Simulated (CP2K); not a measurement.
# BH2Cl (SMILES BCl): PM6

What is the vertical ionisation energy of BH2Cl at PM6? 

The results are computed with CP2K 2026.2.

3 further runs of the same task are left out: 1 that didn't finish, 2 set aside as unsound or not needed. Runs told in other sessions of the task aren't counted.

## (1) Starting point

The species is BH2Cl (4 atoms), meant as a singlet with charge 0. As SMILES, `BCl`. Geometry: relaxed at PBE0-D4/def2-TZVP.

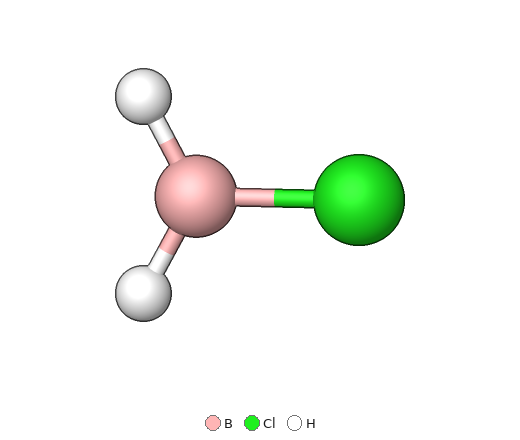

Viewed from a chosen angle; boron pink, chlorine green, hydrogen white.

## (2) A single-point energy at PM6

gas.inp

```
&GLOBAL
 PROJECT_NAME gas
 RUN_TYPE ENERGY
 PRINT_LEVEL MEDIUM
&END GLOBAL

&FORCE_EVAL
 METHOD QUICKSTEP
 &DFT
  &QS
   METHOD PM6
   EPS_DEFAULT 1.0E-10
   &SE
    &COULOMB
     CUTOFF [angstrom] 50
     RC_RANGE [angstrom] 0
    &END COULOMB
    &EXCHANGE
     CUTOFF [angstrom] 50
     RC_RANGE [angstrom] 0
    &END EXCHANGE
   &END SE
  &END QS
  ! isolated system
  &POISSON
   PERIODIC NONE
   POISSON_SOLVER ANALYTIC
  &END POISSON
  ! SCF settings
  &SCF
   SCF_GUESS ATOMIC
   EPS_SCF 1.0E-07
   MAX_SCF 80
   ADDED_MOS 4
   &DIAGONALIZATION
    ALGORITHM STANDARD
   &END DIAGONALIZATION
   &MIXING
    METHOD DIRECT_P_MIXING
    ALPHA 0.4
   &END MIXING
  &END SCF
  ! extra output
  &PRINT
   &MOMENTS
    PERIODIC F
    REFERENCE COM
    MAX_MOMENT 1
   &END MOMENTS
   &MO ON
    ENERGIES T
    OCCUPATION_NUMBERS T
    NDIGITS 6
    &EACH
     QS_SCF 0
    &END EACH
    ADD_LAST NUMERIC
   &END MO
   &HIRSHFELD OFF
   &END HIRSHFELD
  &END PRINT
 &END DFT
 ! atoms, cell and kinds
 &SUBSYS
  &CELL
   ABC 18.5 17.4 17.6
   PERIODIC NONE
  &END CELL
  &COORD
   B     -0.116700     0.021700    -0.075300
   Cl     1.365000    -0.395300     0.721200
   H     -1.106200    -0.559500     0.240400
   H     -0.086600     0.872800    -0.906600
  &END COORD
  &TOPOLOGY
   &CENTER_COORDINATES
   &END CENTER_COORDINATES
  &END TOPOLOGY
 &END SUBSYS
&END FORCE_EVAL
```

Command:

```bash
$ OMP_NUM_THREADS=1 cp2k.psmp -i gas.inp -o gas.out
```

Log:

```text
CP2K| version string:                                       CP2K version 2026.2
[...]
 GLOBAL| Method name                                                        CP2K
[...]
 GLOBAL| Run type                                                         ENERGY
[...]
                             - Atoms:                                          4
[...]
                             - Spherical basis functions:                     15
[...]
 Number of electrons:                                                         12
[...]
     1 P_Mix/Diag. 0.40E+00    0.0     0.64203551       -10.5928945098 -1.06E+01
[...]
    16 DIIS/Diag.  0.61E-07    0.0     0.00000004       -12.3903855783 -2.31E-14
  *** SCF run converged in    16 steps ***
  Core-core repulsion energy [eV]:                            267.34399517684454
  Core Hamiltonian energy [eV]:                              -515.64105288724818
  Two-electron integral energy [eV]:                         -177.72496078208340
  Electronic energy [eV]:                                    -604.50353327828986
  Total energy [eV]:                                         -337.15953810144532
  Atomic reference energy [eV]:                               336.60032252150046
  Heat of formation [kcal/mol]:                               -12.89581865139438
[...]
 SE_DIPOLE| Moment [Debye]          0.83704121      -0.23557662       0.44997726
 SE_DIPOLE| Derivative [a.u.]       0.00000000       0.00000000       0.00000000
 ENERGY| Total FORCE_EVAL ( QS ) energy [hartree]            -12.390385578284739
[...]
```

Wall time 0.76 s (1 thread of Intel Xeon 6975P-C (Granite Rapids), shared host); peak memory 0.19 GiB.

## (3) The doublet cation, same level

molecule.inp

```
&GLOBAL
  PROJECT_NAME molecule
  RUN_TYPE ENERGY
  PRINT_LEVEL MEDIUM
&END

&FORCE_EVAL
  METHOD QUICKSTEP
  &DFT
    CHARGE 1
    MULTIPLICITY 2
    UKS T
    &QS
      METHOD PM6
      EPS_DEFAULT 1.0E-10
      &SE
        &COULOMB
          CUTOFF [angstrom] 50
          RC_RANGE [angstrom] 0
        &END
        &EXCHANGE
          CUTOFF [angstrom] 50
          RC_RANGE [angstrom] 0
        &END
      &END
    &END
    ! cluster boundary conditions
    &POISSON
      PERIODIC NONE
      POISSON_SOLVER ANALYTIC
    &END
    ! self-consistent field
    &SCF
      SCF_GUESS ATOMIC
      EPS_SCF 1.0E-07
      MAX_SCF 80
      ADDED_MOS 4
      &DIAGONALIZATION
        ALGORITHM STANDARD
      &END
      &MIXING
        METHOD DIRECT_P_MIXING
        ALPHA 0.4
      &END
    &END
    &PRINT
      &MOMENTS
        PERIODIC F
        REFERENCE COM
        MAX_MOMENT 1
      &END
      &MO ON
        ENERGIES T
        OCCUPATION_NUMBERS T
        NDIGITS 6
        &EACH
          QS_SCF 0
        &END
        ADD_LAST NUMERIC
      &END
      &HIRSHFELD OFF
      &END
    &END
  &END
  ! atoms, cell and kinds
  &SUBSYS
    &CELL
      ABC [angstrom] 18.5 17.4 17.6
      PERIODIC NONE
    &END
    &COORD
      B     -0.116700     0.021700    -0.075300
      Cl     1.365000    -0.395300     0.721200
      H     -1.106200    -0.559500     0.240400
      H     -0.086600     0.872800    -0.906600
    &END
    &TOPOLOGY
      &CENTER_COORDINATES
      &END
    &END
  &END
&END
```

Command:

```bash
$ OMP_NUM_THREADS=1 cp2k.psmp molecule.inp > molecule.out
```

Log:

```text
CP2K| version string:                                       CP2K version 2026.2
[...]
 GLOBAL| Method name                                                        CP2K
[...]
 GLOBAL| Run type                                                         ENERGY
[...]
                             - Atoms:                                          4
[...]
                             - Spherical basis functions:                     15
[...]
 Number of electrons:                                                          6
[...]
     1 P_Mix/Diag. 0.40E+00    0.0     0.33224834       -11.2655505536 -1.13E+01
[...]
    27 DIIS/Diag.  0.27E-07    0.0     0.00000003       -12.0052525106 -5.15E-14
  *** SCF run converged in    27 steps ***
  Core-core repulsion energy [eV]:                            267.34399517684454
  Core Hamiltonian energy [eV]:                              -477.24440293857208
  Two-electron integral energy [eV]:                         -233.55825319974733
  Electronic energy [eV]:                                    -594.02352953844570
  Total energy [eV]:                                         -326.67953436160121
  Atomic reference energy [eV]:                               336.60032252150046
  Heat of formation [kcal/mol]:                               228.77882801759804
[...]
 SE_DIPOLE| Moment [Debye]          2.21782657      -0.62394131       1.19198940
 SE_DIPOLE| Derivative [a.u.]       0.00000000       0.00000000       0.00000000
 ENERGY| Total FORCE_EVAL ( QS ) energy [hartree]            -12.005252510628607
[...]
```

Run time: 0.78 s. Hardware: 1 thread of Intel Xeon 6975P-C (Granite Rapids), shared host; peak memory 0.19 GiB.

## (4) Outcome

At PM6:

| quantity | value |
| --- | --- |
| singlet BH2Cl: total energy | -12.39039 Eh |
| singlet BH2Cl: dipole moment | 0.98 D |
| singlet BH2Cl: HOMO energy | -10.55 eV |
| singlet BH2Cl: LUMO energy | -0.44 eV |
| singlet BH2Cl: HOMO–LUMO gap | 10.10 eV |
| singlet BH2Cl: heat of formation | -12.9 kcal/mol |
| doublet cation: total energy | -12.00525 Eh |
| doublet cation: HOMO energy (highest over α and β) | -17.96 eV |
| doublet cation: LUMO energy (lowest over α and β) | -10.41 eV |
| doublet cation: heat of formation | 228.8 kcal/mol |
| vertical ionisation energy (to the doublet cation) | 10.480 eV |

The vertical ionisation energy comes to 10.48 eV (1011 kJ/mol).
